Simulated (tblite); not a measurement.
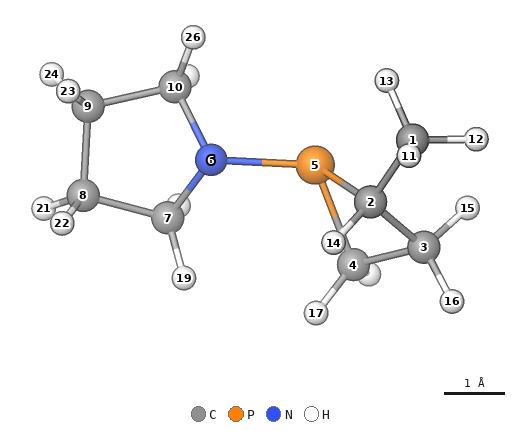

This is the input geometry for a relaxation of C₈H₁₆NP. The picture is a ball-and-stick view, seen at a tilt.

Method: tblite 0.8.0, GFN2-xTB geometry optimisation, gas phase.

```xyz
26

C     2.9838    1.2691    0.2246
C     2.1395    0.0240    0.3026
C     2.6942   -1.1551   -0.4606
C     1.2910   -1.7423   -0.6107
P     0.6628   -0.0211   -0.7884
N    -0.8387    0.3368    0.0987
C    -1.6882   -0.8187    0.2088
C    -2.9167   -0.2264    0.8468
C    -2.9432    1.1796    0.2848
C    -1.7234    1.2512   -0.6118
H     3.3644    1.5370    1.2343
H     3.8653    1.0722   -0.4167
H     2.3941    2.0977   -0.2238
H     1.8829   -0.2459    1.3555
H     3.1019   -0.8614   -1.4526
H     3.3907   -1.8106    0.1018
H     0.9633   -2.2248    0.3347
H     1.1462   -2.3939   -1.4899
H    -1.1957   -1.5849    0.8297
H    -1.9427   -1.1360   -0.8014
H    -3.8275   -0.7610    0.5155
H    -2.8383   -0.1897    1.9403
H    -2.8886    1.9068    1.1331
H    -3.8521    1.3585   -0.3247
H    -1.9541    0.9036   -1.6277
H    -1.2918    2.2583   -0.5896
```

> Predict the outcome.

Over 215 geometry steps the energy falls by 101.1 kJ/mol. The atom that moves furthest after the best rigid fit is H23 (1.53 Å). Largest moves by element: H 1.53 Å, N 1.22 Å, C 0.87 Å, P 0.54 Å. Some distances before and after: P5–N6 1.780 → 1.700 Å, C2–P5 1.837 → 1.912 Å, C4–P5 1.841 → 1.882 Å, C2–C3 1.510 → 1.539 Å. Bond angles that change, for instance: C4–P5–N6 115.3° → 101.2°, P5–N6–C7 112.0° → 125.0°, C2–C3–C4 90.7° → 97.9°. Among other motions, torsion angles change about C1–C2 by about 50°. The run took 1.9 s on 1 thread of Arm Neoverse V2 (shared host).

Final geometry:

```xyz
26

C     2.4821    1.2990    0.6204
C     1.5720    0.1137    0.3509
C     2.2729   -1.1990   -0.0406
C     1.4001   -1.5487   -1.2556
P     0.6076    0.1574   -1.2995
N    -1.0165   -0.2253   -0.9742
C    -1.4802   -0.9816    0.1786
C    -2.1360    0.0367    1.1367
C    -2.2412    1.3287    0.3112
C    -1.9877    0.8470   -1.1191
H     3.0903    1.1233    1.5081
H     3.1464    1.4700   -0.2243
H     1.8930    2.2011    0.7792
H     0.8975   -0.0248    1.2011
H     3.3066   -1.0156   -0.3333
H     2.2742   -1.9583    0.7436
H     0.6681   -2.3325   -1.0639
H     1.9572   -1.8118   -2.1541
H    -0.6687   -1.5362    0.6468
H    -2.2288   -1.7028   -0.1701
H    -3.1181   -0.3145    1.4501
H    -1.5308    0.1876    2.0300
H    -1.4568    2.0306    0.5977
H    -3.2055    1.8203    0.4209
H    -2.9079    0.4319   -1.5470
H    -1.6106    1.6267   -1.7803
```

After the run, drawn alike:

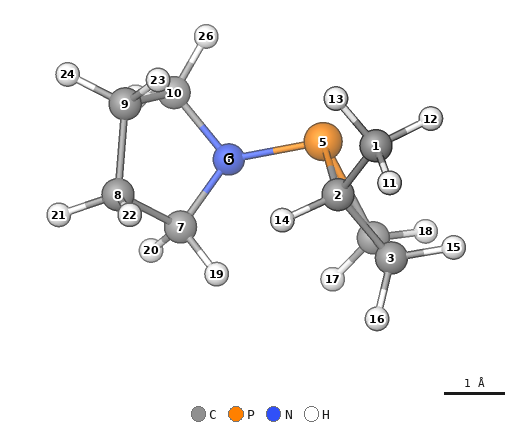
